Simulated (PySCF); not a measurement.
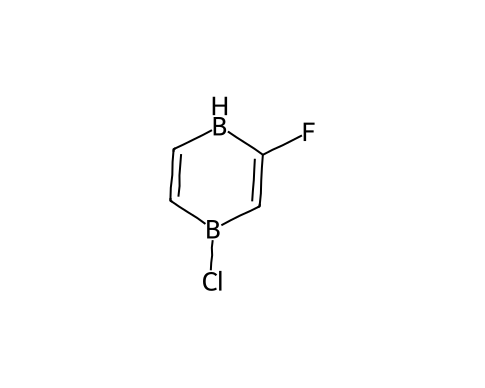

The drawing above gives the connectivity. The geometry was computed by an optimisation with GFN2-xTB. No frequency run is at hand to confirm it as a minimum.

What does the molecule look like in three dimensions?

The molecule is C₄H₄B₂ClF. As SMILES it reads `FC1=CB(Cl)C=CB1`. Independent rings (smallest set): 1 of 6 members. Among its groups: alkene, C–F bond, B–H bond. The point group is Cs. All atoms lie on one plane. Coordination: 4 C trigonal planar; 2 B trigonal planar.

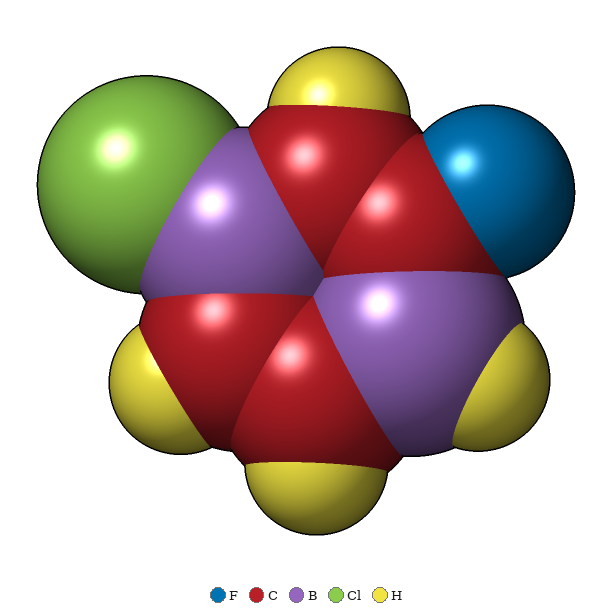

The B3LYP/pcJ-1 indirect spin-spin coupling run behind this (12 atoms in its input) took 2.6 min (wall time) on one thread of Intel Xeon at 2.5 GHz, with a peak memory of 1 GiB. The host was shared with other jobs, which can slow a run.
